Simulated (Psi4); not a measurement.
# C2ClF3 (chlorotrifluoroethylene): MP3/cc-pVDZ

What is the energy change on altering one bond length of C2ClF3 (chlorotrifluoroethylene) at MP3/cc-pVDZ? 

The results are computed with Psi4 1.11.

### Step 1. The system as given

C2ClF3 has 6 atoms, charge 0, and is taken as a singlet. SMILES: `FC(F)=C(F)Cl`. Geometry: relaxed at PBE0-D4/def2-TZVP.

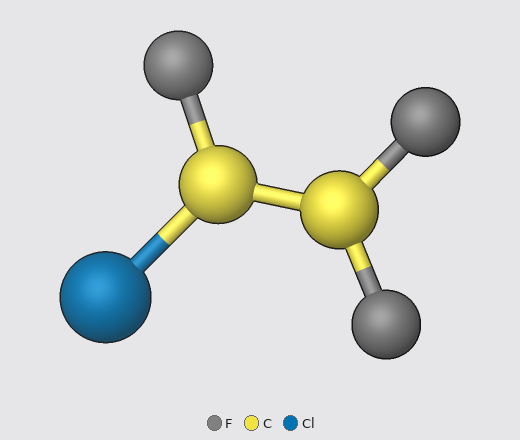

Viewed from a chosen angle; fluorine grey, carbon yellow, chlorine blue.

### Step 2. The energy at MP3/cc-pVDZ

File input.json:

```json
{
  "schema_name": "qcschema_input",
  "schema_version": 1,
  "molecule": {
    "schema_name": "qcschema_molecule",
    "schema_version": 2,
    "symbols": ["F", "C", "F", "C", "F", "Cl"],
    "geometry": [1.42670543, -3.09699656, 0.22956393, -0.16019208, -1.21360101, 0.45003828, -2.2135118, -1.84218062, 1.66925178, 0.28175817, 1.07202273, -0.46759383, 2.41609044, 1.55331708, -1.68257435, -1.75088795, 3.52745727, -0.19864801],
    "molecular_charge": 0,
    "molecular_multiplicity": 1,
    "fix_symmetry": "c1",
    "fix_com": true,
    "fix_orientation": true
  },
  "driver": "energy",
  "model": {
    "method": "mp3",
    "basis": "cc-pVDZ"
  },
  "keywords": {
    "reference": "rhf",
    "puream": true,
    "e_convergence": 1e-09,
    "d_convergence": 1e-08,
    "scf_type": "pk",
    "num_frozen_docc": 10,
    "mp_type": "conv"
  }
}
```

Started as:

```bash
$ psi4 --qcschema input.json -n 1 --memory 2200MB
```

stdout:

```text
[...]
  Running in c1 symmetry.
[...]
  Nuclear repulsion =  295.745276202135244
[...]
  Multiplicity = 1
[...]
  Nalpha       = 28
  Nbeta        = 28
[...]
    Number of basis functions: 88
[...]
   @RHF iter   1:  -833.43584760185718   -2.83574e-01   4.55749e-03 ADIIS/DIIS
[...]
   @RHF iter  12:  -833.50486654384076   -1.59162e-12   6.38989e-09 DIIS
[...]
    Orbital Energies [Eh]
    ---------------------
    Doubly Occupied:
       1A   -104.877644     2A    -26.375409     3A    -26.372169
       4A    -26.354903     5A    -11.452300     6A    -11.406599
       7A    -10.605155     8A     -8.072961     9A     -8.069096
      10A     -8.068888    11A     -1.734613    12A     -1.680088
      13A     -1.668647    14A     -1.204169    15A     -1.065986
      16A     -0.902259    17A     -0.834770    18A     -0.820332
      19A     -0.793611    20A     -0.733117    21A     -0.732313
      22A     -0.711363    23A     -0.709650    24A     -0.684733
      25A     -0.611120    26A     -0.537664    27A     -0.503124
      28A     -0.384302
[...]
  @RHF Final Energy:  -833.50486654384076
   => Energetics <=
    Nuclear Repulsion Energy =            295.7452762021352441
    One-Electron Energy =               -1742.5663120281953979
    Two-Electron Energy =                 613.3161692822193345
    Total Energy =                       -833.5048665438407625
[...]
 Multipole Moments:
 ------------------------------------------------------------------------------------
     Multipole            Electronic (a.u.)      Nuclear  (a.u.)        Total (a.u.)
 ------------------------------------------------------------------------------------
 L = 1.  Multiply by 2.5417464519 to convert [e a0] to [Debye]
 Dipole X            :         14.1867993          -14.3721420           -0.1853427
 Dipole Y            :        -28.5854918           28.6445630            0.0590712
 Dipole Z            :          1.6109637           -1.5361772            0.0747865
 Magnitude           :                                                    0.2084090
[...]
	SCS-MP2 Total Energy (a.u.)        :  -834.41005885809932
	SOS-MP2 Total Energy (a.u.)        :  -834.39172749815964
[...]
	SOS-PI-MP2 Total Energy (a.u.)     :  -834.45994757156882
[...]
	MP2 Total Energy (a.u.)            :  -834.44672157797868
[...]
	SCS-MP3 Total Energy (a.u.)        :  -834.41353664120220
[...]
	MP3 Total Energy (a.u.)            :  -834.46063271039043
[...]
```

The result, in JSON:

```text
{
 "driver": "energy",
 "model": {
  "method": "mp3",
  "basis": "cc-pVDZ"
 },
 "success": true,
 "return_result": -834.4606327103904,
 "properties": {
  "calcinfo_nbasis": 88,
  "calcinfo_nmo": 88,
  "calcinfo_nalpha": 28,
  "calcinfo_nbeta": 28,
  "calcinfo_natom": 6,
  "nuclear_repulsion_energy": 295.74527620213524,
  "return_energy": -834.4606327103904,
  "scf_one_electron_energy": -1742.5663120281954,
  "scf_two_electron_energy": 613.3161692822193,
  "scf_dipole_moment": [-0.1853426519786332, 0.059071207308431184, 0.07478645003716045],
  "scf_total_energy": -833.5048665438408,
  "scf_iterations": 12,
  "mp2_same_spin_correlation_energy": -0.2596543000464933,
  "mp2_opposite_spin_correlation_energy": -0.6822007340914378,
  "mp2_singles_energy": 0.0,
  "mp2_doubles_energy": -0.941855034137931,
  "mp2_correlation_energy": -0.9418550341379159,
  "mp2_total_energy": -834.4467215779787
 }
}
```

It took 25 s on 1 thread of Intel Xeon Platinum 8259CL at 2.50GHz (Skylake/Cascade Lake), shared host; peak memory 0.6 GiB.

### Step 3. The distorted shape, same level

File c2clf3.xyz:

```xyz
6
C2ClF3
F      0.585555    -1.677065     0.217926
C     -0.254195    -0.680415     0.334596
F     -1.340765    -1.013045     0.979776
C     -0.020325     0.529085    -0.150994
F      1.278540     0.821980    -0.890380
Cl    -1.095955     1.828445    -0.008674
```

File run.py:

```python
import numpy as np
from ase.calculators.psi4 import Psi4
from ase.io import read

a = read('c2clf3.xyz')
calc = Psi4(atoms=a, method='mp3', basis='cc-pVDZ', memory='2200MB', num_threads=1, charge=0, multiplicity=1, label='c2clf3')
calc.psi4.set_options({'puream': True, 'e_convergence': 1e-09, 'd_convergence': 1e-08, 'scf_type': 'pk', 'num_frozen_docc': 10, 'mp_type': 'conv'})
a.calc = calc

print(f'energy: {a.get_potential_energy():.6f} eV')
```

Started as:

```bash
$ python run.py
```

c2clf3.dat:

```text
[...]
  Running in c1 symmetry.
[...]
  Nuclear repulsion =  288.950452344180235
[...]
  Multiplicity = 1
[...]
  Nalpha       = 28
  Nbeta        = 28
[...]
    Number of basis functions: 88
[...]
   @RHF iter   1:  -833.39188138364102   -5.74308e-01   4.98064e-03 DIIS/ADIIS
[...]
   @RHF iter  13:  -833.47770461540279    0.00000e+00   3.53395e-09 DIIS
[...]
    Orbital Energies [Eh]
    ---------------------
    Doubly Occupied:
       1A   -104.889162     2A    -26.391041     3A    -26.382144
       4A    -26.328015     5A    -11.474647     6A    -11.417369
       7A    -10.615893     8A     -8.083713     9A     -8.079797
      10A     -8.079534    11A     -1.746571    12A     -1.681919
      13A     -1.587229    14A     -1.214268    15A     -1.072762
      16A     -0.906848    17A     -0.838297    18A     -0.801194
      19A     -0.777630    20A     -0.721938    21A     -0.703846
      22A     -0.699378    23A     -0.676664    24A     -0.670215
      25A     -0.620035    26A     -0.550301    27A     -0.508130
      28A     -0.401050
[...]
  @RHF Final Energy:  -833.47770461540279
   => Energetics <=
    Nuclear Repulsion Energy =            288.9504523441802348
    One-Electron Energy =               -1729.0171338110467332
    Two-Electron Energy =                 606.5889768514638263
    Total Energy =                       -833.4777046154027857
[...]
 Multipole Moments:
 ------------------------------------------------------------------------------------
     Multipole            Electronic (a.u.)      Nuclear  (a.u.)        Total (a.u.)
 ------------------------------------------------------------------------------------
 L = 1.  Multiply by 2.5417464519 to convert [e a0] to [Debye]
 Dipole X            :          0.0055868           -0.5135108           -0.5079240
 Dipole Y            :         -1.0079936            0.9486434           -0.0593502
 Dipole Z            :          0.3043524           -0.0320281            0.2723243
 Magnitude           :                                                    0.5793701
[...]
	SCS-MP2 Total Energy (a.u.)        :  -834.39293050140225
	SOS-MP2 Total Energy (a.u.)        :  -834.37494618293556
[...]
	SOS-PI-MP2 Total Energy (a.u.)     :  -834.44396476505347
[...]
	MP2 Total Energy (a.u.)            :  -834.42889913833596
[...]
	SCS-MP3 Total Energy (a.u.)        :  -834.39587074545159
[...]
	MP3 Total Energy (a.u.)            :  -834.44066011453344
[...]
```

Standard output:

```text
energy: -22706.286917 eV
```

Wall time 30 s (1 thread of Intel Xeon Platinum 8259CL at 2.50GHz (Skylake/Cascade Lake), shared host); peak memory 0.55 GiB.

### Step 4. Results

At MP3/cc-pVDZ, 10 core orbitals frozen:

| quantity | value |
| --- | --- |
| first shape: total energy | -834.46063 Eh |
| first shape: HOMO energy (Hartree–Fock orbitals) | -10.46 eV |
| first shape: LUMO energy (Hartree–Fock orbitals) | 4.67 eV |
| first shape: HOMO–LUMO gap (Hartree–Fock orbitals) | 15.13 eV |
| first shape: correlation energy (10 core orbitals frozen) | -955.8 mEh |
| distorted shape: total energy | -834.44066 Eh |
| distorted shape: HOMO energy (Hartree–Fock orbitals) | -10.91 eV |
| distorted shape: LUMO energy (Hartree–Fock orbitals) | 4.21 eV |
| distorted shape: HOMO–LUMO gap (Hartree–Fock orbitals) | 15.12 eV |
| distorted shape: correlation energy (10 core orbitals frozen) | -963.0 mEh |
| energy change with the C4–F5 bond stretched from 1.324 to 1.523 Å | 0.543 eV |

**Reading.** With the C4–F5 bond stretched from 1.324 to 1.523 Å the energy rises by 0.54 eV (12.5 kcal/mol). The first shape isn't relaxed at this level, so the change isn't measured from a minimum.
